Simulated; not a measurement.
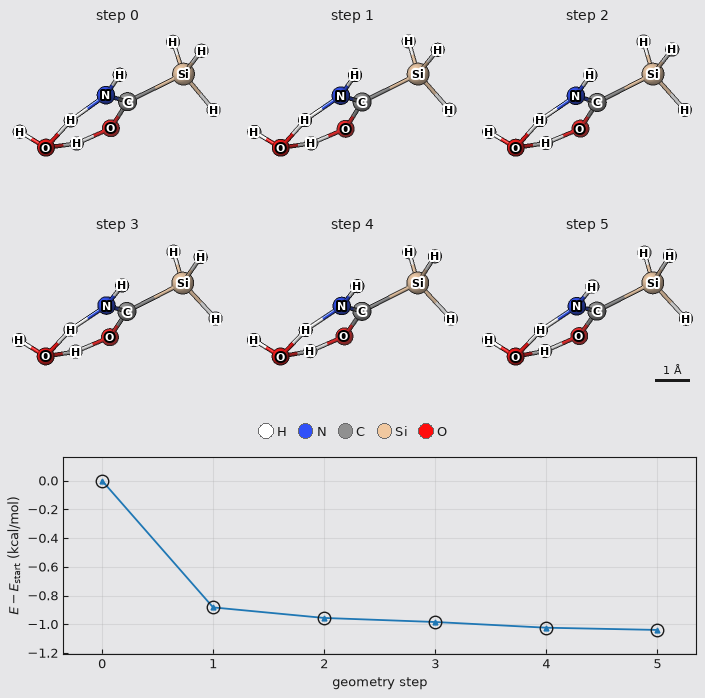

Frames of a constrained relaxation of CH7NO2Si, marked on the history of the run. The picture is a ball-and-stick view, seen from a free direction.

The reaction that was planned forms O5–H6, H1–O7 and breaks H1–N2, H6–O7 (atoms numbered from 1 in input order).

Method: RKS PBE0-D4/def2-SVP.

Input file:
```yaml
crystal:
  periodic: [false, false, false]
  atoms:
    - {symbol: H, position_ang: [-0.732900, 1.580500, -0.679400]}
    - {symbol: N, position_ang: [-0.662800, 0.842200, 0.363600]}
    - {symbol: C, position_ang: [0.022100, -0.214500, 0.046000]}
    - {symbol: Si, position_ang: [0.420400, -1.693600, 1.191600]}
    - {symbol: O, position_ang: [0.520300, -0.312800, -1.132400]}
    - {symbol: H, position_ang: [0.145200, 0.672100, -1.725600]}
    - {symbol: O, position_ang: [-0.436300, 1.808000, -1.857800]}
    - {symbol: H, position_ang: [-1.065100, 0.900500, 1.285400]}
    - {symbol: H, position_ang: [0.078300, -2.913300, 0.469100]}
    - {symbol: H, position_ang: [-0.380500, -1.532700, 2.410500]}
    - {symbol: H, position_ang: [1.848100, -1.620700, 1.498100]}
    - {symbol: H, position_ang: [0.243000, 2.484400, -1.869100]}
basis:
  gaussian: {orbitals: def2-SVP}
hamiltonian: {xc: pbe0, dispersion: d4}
relax: {f_tol: 0.04, max_steps: 150, escape_saddle: false, constraints: [{distance: [4, 5]}, {distance: [0, 6]}, {distance: [0, 1]}, {distance: [5, 6]}]}
```

Run as
```bash
dft run in.yaml --threads 8 --pin off --events-out ev --progress --plain --max-ram 19148MiB
```

What happens along the run?

The largest move after the best rigid fit is that of H9, 0.13 Å. By element the largest moves are H 0.13 Å, O 0.08 Å, N 0.07 Å, C 0.03 Å, Si 0.02 Å. Some distances before and after: Si4–H11 1.462 → 1.490 Å, Si4–H10 1.467 → 1.495 Å, N2–C3 1.299 → 1.307 Å, O7–H12 0.959 → 0.965 Å. The energy falls by 1.04 kcal/mol in 5 geometry steps. The largest force component left free by the constraints goes from 0.62 to 0.021 eV/Å. Cost: 4 s on 8 threads of Intel Xeon 6975P-C (shared host). From step 0 to 1: H10 moves most (0.05 Å), energy −0.88 kcal/mol. From step 1 to 2: H10 moves most (0.02 Å), energy −0.07 kcal/mol. From step 2 to 3: H8 moves most (0.07 Å), energy −0.03 kcal/mol. From step 3 to 4: H11 moves most (0.04 Å), energy −0.04 kcal/mol. From step 4 to 5: H11 moves most (0.02 Å), energy −0.02 kcal/mol.

```tsv
step	E − E(0), kcal/mol	largest force component, eV/Å
0	0.00	0.6170
1	-0.88	0.1985
2	-0.96	0.1280
3	-0.98	0.2286
4	-1.02	0.1424
5	-1.04	0.0213
```
